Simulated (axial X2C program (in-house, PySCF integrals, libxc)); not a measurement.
Relativistic diatomic calculation, with input and output: RfN⁻

System: RfN⁻, single determinant with Ω = 1 (not the lowest found).
Method: PBE0, two-component X2C with atomic mean-field Coulomb and Gaunt terms, Rf dyall-acv3z, N dyall-av3z (cores contracted) (axial X2C program (in-house, PySCF integrals, libxc)).

### Input file
```
{"zs": [104, 7], "q": -1, "bas": ["dyall-acv3z", "dyall-av3z"], "levels": ["PBE0", "HF", "BP86"], "cc": true, "r0": 2.0, "thr": -1.0, "nmax": 90, "npts": 10, "nst": 2, "ntry": 6}
```

The line is the task of a batch: nuclear charges, charge, bases, the levels to run, a first guess of the distance and further settings. This report covers PBE0 with spin-orbit coupling. The log is that of the reference distance 1.802 Å, started from orbitals converged before.

The run was one of a batch that the task file lists, launched with:
```bash
python <driver script> task.json out
```

### Output
```
two-component X2C + atomic mean field  PBE0
basis functions 288  fitting functions 1305  grid points 5077
iter        total energy     max residual
   1     -38694.388178613     5.02e-05
   2     -38694.388178643     3.69e-05
   3     -38694.388178664     1.61e-05
   4     -38694.388178677     1.89e-05
   5     -38694.388178686     9.49e-06
converged
one-electron -52661.80606705  Coulomb 14426.75406059  exact exchange -153.35789789  xc functional -472.21199929  nuclear repulsion 213.78524392  atomic mean-field constant -47.55151897
```

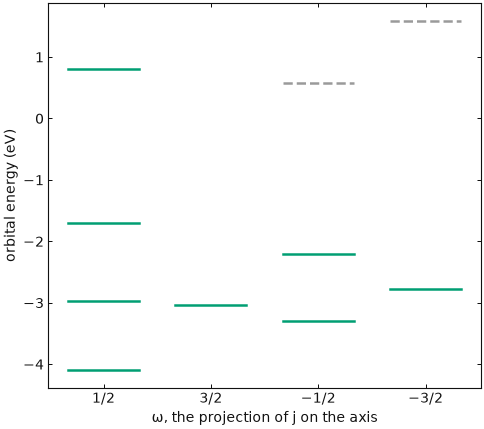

Fig. 1: Orbital energies near the frontier at 1.80 Å, filled (solid) and empty (dashed). The highest filled spinor (1/2; 68 % Rf p, 22 % Rf d) lies at 0.80 eV, the lowest empty one (−1/2; 38 % N p, 32 % Rf d) at 0.58 eV. A filled level above zero is held only by the finite basis .

### Outcome

```tsv
quantity	value
outcome	not converged in a step after the SCF shown
hardware	1 thread of AMD EPYC (Zen 5), 24 GiB of memory available, shared host
wall time	21 s
peak memory	0.81 GiB
```

### Diagnosis

The SCF whose log is shown converged, but a later step did not. The run therefore gave no full result.
